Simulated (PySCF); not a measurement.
# CH₆N₂OSi₂: core binding energies at several levels of theory, part 3 of 4

PySCF 2.14.0. Atoms count from 0. Earlier steps stand in the parts before.

**7. X-ray photoelectron lines: SCAN, X2C**

What the job is given:

```
{"job": {"kind": "xps", "basis": "pcX-1"}, "charge": 0, "multiplicity": 1}
O      2.590789     0.034676     1.111441
C      1.734760    -0.719423     0.711011
N      0.537450    -0.307062     0.212455
Si    -0.953542    -0.993731    -0.458119
N     -1.485711     0.655080    -0.606906
Si    -0.028984     1.375821     0.048213
H      1.870162    -1.828172     0.722101
H     -0.758532    -1.749411    -1.731492
H     -1.714382    -1.863336     0.487954
H     -2.348613     1.059612    -0.939577
H     -0.192696     2.105777     1.336472
H      0.768187     2.205690    -0.897760
```

With the program's defaults for keys left out, this is: delta-SCF UKS SCAN, pcX-1 on the ionised atom, pcseg-1 elsewhere, spin-free X2C.

Output:

```text
ground state, core basis on atom 0 (O), 132 functions
  cycle   1  E = -806.37808050  |g| = 9.86e-01
  cycle   2  E = -804.66327041  |g| = 2.70e+00
  cycle   3  E = -806.46209796  |g| = 6.48e-01
  cycle   4  E = -806.55729255  |g| = 1.86e-01
  cycle   5  E = -806.56468486  |g| = 5.25e-02
  cycle   6  E = -806.56526360  |g| = 2.94e-02
  cycle   7  E = -806.56546277  |g| = 6.61e-03
  cycle   8  E = -806.56547021  |g| = 2.22e-03
  cycle   9  E = -806.56547357  |g| = 5.64e-04
  cycle  10  E = -806.56547393  |g| = 1.93e-04
  E(ground) = -806.63993510 Eh
hole in O 1s of atom 0
  cycle   1  E = -785.99600127  |g| = 2.22e+00
  cycle   2  E = -784.38896210  |g| = 2.42e+00
  cycle   3  E = -786.12843041  |g| = 1.15e+00
  cycle   4  E = -786.77997918  |g| = 3.46e-01
  cycle   5  E = -786.81165612  |g| = 1.62e-01
  cycle   6  E = -786.81995194  |g| = 9.07e-02
  cycle   7  E = -786.82370751  |g| = 2.12e-02
  cycle   8  E = -786.82391024  |g| = 6.64e-03
  cycle   9  E = -786.82392997  |g| = 1.52e-03
  cycle  10  E = -786.82393478  |g| = 7.78e-04
  cycle  11  E = -786.82393456  |g| = 4.26e-04
  E(ion) = -786.90011723 Eh   <S^2> = 0.7648   hole on atom = 1.000   binding energy = 537.148 eV
ground state, core basis on atom 1 (C), 132 functions
  cycle   1  E = -806.56215062  |g| = 3.36e-02
  cycle   2  E = -806.56195350  |g| = 4.07e-02
  cycle   3  E = -806.56233136  |g| = 1.14e-02
  cycle   4  E = -806.56234377  |g| = 8.62e-03
  cycle   5  E = -806.56236013  |g| = 1.50e-03
  cycle   6  E = -806.56236053  |g| = 3.41e-04
  E(ground) = -806.63934390 Eh
hole in C 1s of atom 1
  cycle   1  E = -795.21579728  |g| = 1.50e+00
  cycle   2  E = -792.89041519  |g| = 2.39e+00
  cycle   3  E = -795.26038604  |g| = 9.78e-01
  cycle   4  E = -795.61961925  |g| = 5.94e-01
  cycle   5  E = -795.62560945  |g| = 5.56e-01
  cycle   6  E = -795.75591228  |g| = 1.52e-01
  cycle   7  E = -795.76661091  |g| = 2.59e-02
  cycle   8  E = -795.76694663  |g| = 8.24e-03
  cycle   9  E = -795.76698020  |g| = 4.10e-03
  cycle  10  E = -795.76698977  |g| = 1.76e-03
  cycle  11  E = -795.76699256  |g| = 7.07e-04
  cycle  12  E = -795.76699463  |g| = 3.46e-04
  E(ion) = -795.84207963 Eh   <S^2> = 0.7774   hole on atom = 1.000   binding energy = 293.809 eV
ground state, core basis on atom 2 (N), 132 functions
  cycle   1  E = -806.56445936  |g| = 5.65e-02
  cycle   2  E = -806.56346517  |g| = 8.67e-02
  cycle   3  E = -806.56506269  |g| = 1.00e-02
  cycle   4  E = -806.56507608  |g| = 6.84e-03
  cycle   5  E = -806.56508308  |g| = 3.42e-03
  cycle   6  E = -806.56508497  |g| = 4.37e-04
  E(ground) = -806.64055588 Eh
hole in N 1s of atom 2
  cycle   1  E = -790.97169571  |g| = 1.88e+00
  cycle   2  E = -789.67175847  |g| = 2.46e+00
  cycle   3  E = -791.39826566  |g| = 8.48e-01
  cycle   4  E = -791.51565160  |g| = 6.63e-01
  cycle   5  E = -791.68792246  |g| = 9.58e-02
  cycle   6  E = -791.69065012  |g| = 4.52e-02
  cycle   7  E = -791.69154184  |g| = 1.25e-02
  cycle   8  E = -791.69161125  |g| = 3.60e-03
  cycle   9  E = -791.69161862  |g| = 1.07e-03
  cycle  10  E = -791.69162076  |g| = 3.56e-04
  E(ion) = -791.76528369 Eh   <S^2> = 0.7665   hole on atom = 1.000   binding energy = 404.777 eV
ground state, core basis on atom 3 (Si), 144 functions
  cycle   1  E = -806.66278760  |g| = 1.85e-01
  cycle   2  E = -806.66190463  |g| = 7.99e-02
  cycle   3  E = -806.65961563  |g| = 1.27e-01
  cycle   4  E = -806.66306984  |g| = 2.46e-02
  cycle   5  E = -806.66316830  |g| = 7.62e-03
  cycle   6  E = -806.66318117  |g| = 3.39e-04
  E(ground) = -806.69895836 Eh
hole in Si 1s of atom 3
  cycle   1  E = -737.69151646  |g| = 4.35e+00
  cycle   2  E = -735.82388829  |g| = 2.68e+00
  cycle   3  E = -734.16600231  |g| = 2.52e+00
  cycle   4  E = -738.48062752  |g| = 7.28e-01
  cycle   5  E = -738.51906466  |g| = 7.01e-01
  cycle   6  E = -738.73264337  |g| = 1.52e-01
  cycle   7  E = -738.74236789  |g| = 4.64e-02
  cycle   8  E = -738.74281552  |g| = 3.76e-02
  cycle   9  E = -738.74352711  |g| = 4.38e-03
  cycle  10  E = -738.74353431  |g| = 2.33e-03
  cycle  11  E = -738.74353784  |g| = 8.34e-04
  cycle  12  E = -738.74353622  |g| = 1.44e-04
  E(ion) = -738.78726656 Eh   <S^2> = 0.7522   hole on atom = 1.000   binding energy = 1847.971 eV
hole in Si 2p of atom 3
  cycle   1  E = -802.35329239  |g| = 1.23e+00
  cycle   2  E = -800.38268697  |g| = 1.90e+00
  cycle   3  E = -801.93471056  |g| = 1.23e+00
  cycle   4  E = -802.62366702  |g| = 2.84e-01
  cycle   5  E = -802.63798728  |g| = 2.78e-01
  cycle   6  E = -802.67364614  |g| = 3.16e-02
  cycle   7  E = -802.67396661  |g| = 2.02e-02
  cycle   8  E = -802.67413436  |g| = 9.87e-03
  cycle   9  E = -802.67418192  |g| = 1.53e-03
  cycle  10  E = -802.67418230  |g| = 2.82e-04
  E(ion) = -802.72077033 Eh   <S^2> = 0.7517   hole on atom = 1.003   binding energy = 108.252 eV
  2p3/2 = 108.091 eV   2p1/2 = 108.716 eV
ground state, core basis on atom 4 (N), 132 functions
  cycle   1  E = -806.56402877  |g| = 4.71e-02
  cycle   2  E = -806.56348228  |g| = 6.74e-02
  cycle   3  E = -806.56445374  |g| = 1.40e-02
  cycle   4  E = -806.56448893  |g| = 7.29e-03
  cycle   5  E = -806.56449665  |g| = 3.59e-03
  cycle   6  E = -806.56449935  |g| = 4.81e-04
  E(ground) = -806.63953121 Eh
hole in N 1s of atom 4
  cycle   1  E = -790.98847343  |g| = 1.87e+00
  cycle   2  E = -787.86888658  |g| = 2.67e+00
  cycle   3  E = -790.96873417  |g| = 1.20e+00
  cycle   4  E = -791.58873464  |g| = 5.18e-01
  cycle   5  E = -791.63616339  |g| = 3.76e-01
  cycle   6  E = -791.69679094  |g| = 8.21e-02
  cycle   7  E = -791.70006351  |g| = 1.23e-02
  cycle   8  E = -791.70011513  |g| = 7.11e-03
  cycle   9  E = -791.70013509  |g| = 1.85e-03
  cycle  10  E = -791.70013680  |g| = 5.53e-04
  cycle  11  E = -791.70013708  |g| = 1.99e-04
  E(ion) = -791.77400709 Eh   <S^2> = 0.7646   hole on atom = 1.000   binding energy = 404.512 eV
```

Run time: 37 s. Hardware: 1 thread of Intel Xeon Platinum 8488C, shared host; peak memory 0.56 GiB.

The holes in one table. −ε is the ground-state orbital energy:

```
       hole  stands for                                       environment  ΔSCF (eV; 2p as the shell's mean)  −ε (eV)   ⟨S²⟩
  O1s on O0          O0                        amide-type carbonyl oxygen                             537.15    515.7  0.765
  C1s on C1          C1                             amide carbonyl carbon                             293.81    276.4  0.777
  N1s on N2          N2                               amide-type nitrogen                             404.78    386.2  0.767
Si1s on Si3    Si3, Si5                                                                              1847.97   1794.6  0.752
Si2p on Si3    Si3, Si5                                                                               108.30     97.4  0.752
  N1s on N4          N4  nitrogen bonded to 2 Si, H, in a 4-membered ring                             404.51    385.7  0.765
```

Each hole run stands for the others of its class of like atoms.

With the spin-orbit splitting: Si3 2p3/2 108.09, 2p1/2 108.72 eV. The table gives each 2p level as the mean over the whole 2p shell (two parts 2p3/2, one part 2p1/2), which differs a little from the single hole in the log.

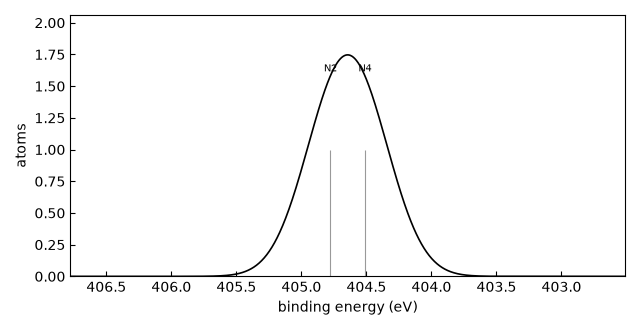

The N1s photoelectron lines, weighted by the number of atoms. Lines are broadened to a width of 0.60 eV (Gaussian).

**8. X-ray photoelectron lines: SCAN, X2C**

Settings changed since step 7:

```diff
@@ -1,2 +1,2 @@
-{"job": {"kind": "xps", "basis": "pcX-1"}, "charge": 0, "multiplicity": 1}
+{"job": {"kind": "xps", "basis": "def2-TZVP"}, "charge": 0, "multiplicity": 1}
 O      2.590789     0.034676     1.111441
```

With the program's defaults for keys left out, this is: delta-SCF UKS SCAN, def2-TZVP on the ionised atom, pcseg-1 elsewhere, spin-free X2C.

Output:

```text
ground state, core basis on atom 0 (O), 139 functions
  cycle   1  E = -806.41425252  |g| = 9.92e-01
  cycle   2  E = -804.55909001  |g| = 2.78e+00
  cycle   3  E = -806.49867541  |g| = 6.61e-01
  cycle   4  E = -806.59855596  |g| = 1.94e-01
  cycle   5  E = -806.60655974  |g| = 5.48e-02
  cycle   6  E = -806.60718614  |g| = 3.04e-02
  cycle   7  E = -806.60739547  |g| = 7.04e-03
  cycle   8  E = -806.60740585  |g| = 2.31e-03
  cycle   9  E = -806.60740964  |g| = 6.13e-04
  cycle  10  E = -806.60740913  |g| = 1.97e-04
  E(ground) = -806.68255994 Eh
hole in O 1s of atom 0
  cycle   1  E = -786.03105639  |g| = 2.14e+00
  cycle   2  E = -784.42888850  |g| = 2.23e+00
  cycle   3  E = -786.08443912  |g| = 1.20e+00
  cycle   4  E = -786.79885839  |g| = 3.46e-01
  cycle   5  E = -786.82681981  |g| = 1.96e-01
  cycle   6  E = -786.83972140  |g| = 1.03e-01
  cycle   7  E = -786.84460241  |g| = 1.82e-02
  cycle   8  E = -786.84474745  |g| = 7.16e-03
  cycle   9  E = -786.84477297  |g| = 1.74e-03
  cycle  10  E = -786.84477641  |g| = 8.53e-04
  cycle  11  E = -786.84477768  |g| = 4.74e-04
  E(ion) = -786.92126270 Eh   <S^2> = 0.7649   hole on atom = 1.000   binding energy = 537.732 eV
ground state, core basis on atom 1 (C), 139 functions
  cycle   1  E = -806.58525039  |g| = 6.49e-02
  cycle   2  E = -806.58059410  |g| = 1.65e-01
  cycle   3  E = -806.58600964  |g| = 1.00e-02
  cycle   4  E = -806.58602939  |g| = 3.68e-03
  cycle   5  E = -806.58603460  |g| = 9.34e-04
  cycle   6  E = -806.58603337  |g| = 2.48e-04
  E(ground) = -806.66341938 Eh
hole in C 1s of atom 1
  cycle   1  E = -795.24051637  |g| = 1.47e+00
  cycle   2  E = -792.93991247  |g| = 2.26e+00
  cycle   3  E = -795.23816427  |g| = 1.00e+00
  cycle   4  E = -795.64950199  |g| = 5.62e-01
  cycle   5  E = -795.64500742  |g| = 5.41e-01
  cycle   6  E = -795.76381814  |g| = 1.78e-01
  cycle   7  E = -795.77862826  |g| = 2.78e-02
  cycle   8  E = -795.77894364  |g| = 1.35e-02
  cycle   9  E = -795.77902894  |g| = 4.78e-03
  cycle  10  E = -795.77904184  |g| = 1.46e-03
  cycle  11  E = -795.77904370  |g| = 6.39e-04
  cycle  12  E = -795.77904563  |g| = 3.33e-04
  E(ion) = -795.85422235 Eh   <S^2> = 0.7751   hole on atom = 1.000   binding energy = 294.133 eV
ground state, core basis on atom 2 (N), 139 functions
  cycle   1  E = -806.59686304  |g| = 3.13e-02
  cycle   2  E = -806.59618527  |g| = 6.54e-02
  cycle   3  E = -806.59703312  |g| = 1.30e-02
  cycle   4  E = -806.59706984  |g| = 2.71e-03
  cycle   5  E = -806.59706954  |g| = 1.34e-03
  cycle   6  E = -806.59706993  |g| = 2.57e-04
  E(ground) = -806.67294360 Eh
hole in N 1s of atom 2
  cycle   1  E = -790.99991932  |g| = 1.82e+00
  cycle   2  E = -789.72428353  |g| = 2.30e+00
  cycle   3  E = -791.37108531  |g| = 8.95e-01
  cycle   4  E = -791.55171615  |g| = 6.18e-01
  cycle   5  E = -791.69927779  |g| = 1.06e-01
  cycle   6  E = -791.70303480  |g| = 4.40e-02
  cycle   7  E = -791.70389262  |g| = 1.12e-02
  cycle   8  E = -791.70394933  |g| = 4.08e-03
  cycle   9  E = -791.70395696  |g| = 9.79e-04
  cycle  10  E = -791.70395771  |g| = 3.80e-04
  E(ion) = -791.77776047 Eh   <S^2> = 0.7659   hole on atom = 1.000   binding energy = 405.319 eV
ground state, core basis on atom 3 (Si), 141 functions
  cycle   1  E = -806.61540550  |g| = 5.55e-02
  cycle   2  E = -806.61538877  |g| = 4.97e-02
  cycle   3  E = -806.61582874  |g| = 9.24e-03
  cycle   4  E = -806.61584519  |g| = 3.27e-03
  cycle   5  E = -806.61584925  |g| = 1.69e-03
  cycle   6  E = -806.61584913  |g| = 7.09e-04
  cycle   7  E = -806.61584951  |g| = 1.75e-04
  E(ground) = -806.65247424 Eh
hole in Si 1s of atom 3
  cycle   1  E = -737.62812745  |g| = 2.95e+00
  cycle   2  E = -735.51166567  |g| = 2.45e+00
  cycle   3  E = -734.64119447  |g| = 2.25e+00
  cycle   4  E = -738.31756292  |g| = 6.97e-01
  cycle   5  E = -738.39138927  |g| = 6.03e-01
  cycle   6  E = -738.55201034  |g| = 1.41e-01
  cycle   7  E = -738.56060848  |g| = 4.40e-02
  cycle   8  E = -738.56110800  |g| = 3.62e-02
  cycle   9  E = -738.56175569  |g| = 5.05e-03
  cycle  10  E = -738.56176533  |g| = 2.90e-03
  cycle  11  E = -738.56177065  |g| = 7.63e-04
  cycle  12  E = -738.56176856  |g| = 1.43e-04
  E(ion) = -738.60596954 Eh   <S^2> = 0.7520   hole on atom = 1.000   binding energy = 1851.640 eV
hole in Si 2p of atom 3
  cycle   1  E = -802.30841630  |g| = 1.19e+00
  cycle   2  E = -800.13852847  |g| = 1.93e+00
  cycle   3  E = -801.93009582  |g| = 1.19e+00
  cycle   4  E = -802.57755271  |g| = 2.74e-01
  cycle   5  E = -802.58833169  |g| = 2.86e-01
  cycle   6  E = -802.62592877  |g| = 3.34e-02
  cycle   7  E = -802.62630354  |g| = 2.13e-02
  cycle   8  E = -802.62649121  |g| = 1.02e-02
  cycle   9  E = -802.62654089  |g| = 1.51e-03
  cycle  10  E = -802.62654165  |g| = 3.07e-04
  E(ion) = -802.67495917 Eh   <S^2> = 0.7517   hole on atom = 1.003   binding energy = 108.234 eV
  2p3/2 = 108.071 eV   2p1/2 = 108.685 eV
ground state, core basis on atom 4 (N), 139 functions
  cycle   1  E = -806.59744998  |g| = 2.13e-02
  cycle   2  E = -806.59739929  |g| = 2.45e-02
  cycle   3  E = -806.59750534  |g| = 1.59e-02
  cycle   4  E = -806.59755487  |g| = 2.72e-03
  cycle   5  E = -806.59755445  |g| = 1.18e-03
  cycle   6  E = -806.59755679  |g| = 2.58e-04
  E(ground) = -806.67297306 Eh
hole in N 1s of atom 4
  cycle   1  E = -791.01742169  |g| = 1.81e+00
  cycle   2  E = -787.89590925  |g| = 2.51e+00
  cycle   3  E = -790.92110560  |g| = 1.25e+00
  cycle   4  E = -791.60775650  |g| = 4.89e-01
  cycle   5  E = -791.64343200  |g| = 3.93e-01
  cycle   6  E = -791.70950250  |g| = 8.39e-02
  cycle   7  E = -791.71295613  |g| = 1.21e-02
  cycle   8  E = -791.71302653  |g| = 4.88e-03
  cycle   9  E = -791.71303682  |g| = 2.06e-03
  cycle  10  E = -791.71303813  |g| = 7.44e-04
  cycle  11  E = -791.71303888  |g| = 2.08e-04
  E(ion) = -791.78714221 Eh   <S^2> = 0.7640   hole on atom = 1.000   binding energy = 405.064 eV
```

Run time: 40 s. Hardware: 1 thread of Intel Xeon Platinum 8488C, shared host; peak memory 0.56 GiB.

The holes in one table. −ε is the ground-state orbital energy:

```
       hole  stands for                                       environment  ΔSCF (eV; 2p as the shell's mean)  −ε (eV)   ⟨S²⟩
  O1s on O0          O0                        amide-type carbonyl oxygen                             537.73    515.9  0.765
  C1s on C1          C1                             amide carbonyl carbon                             294.13    276.3  0.775
  N1s on N2          N2                               amide-type nitrogen                             405.32    386.2  0.766
Si1s on Si3    Si3, Si5                                                                              1851.64   1795.5  0.752
Si2p on Si3    Si3, Si5                                                                               108.28     97.3  0.752
  N1s on N4          N4  nitrogen bonded to 2 Si, H, in a 4-membered ring                             405.06    385.8  0.764
```

Each hole run stands for the others of its class of like atoms.

With the spin-orbit splitting: Si3 2p3/2 108.07, 2p1/2 108.68 eV. The table gives each 2p level as the mean over the whole 2p shell (two parts 2p3/2, one part 2p1/2), which differs a little from the single hole in the log.

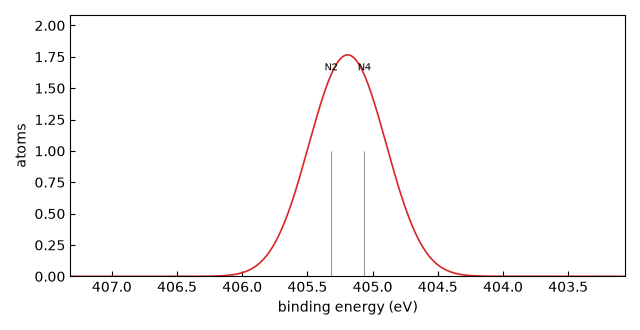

The N1s photoelectron lines, weighted by the number of atoms. Lines are broadened to a width of 0.60 eV (Gaussian).

[end of part 3 of 4]
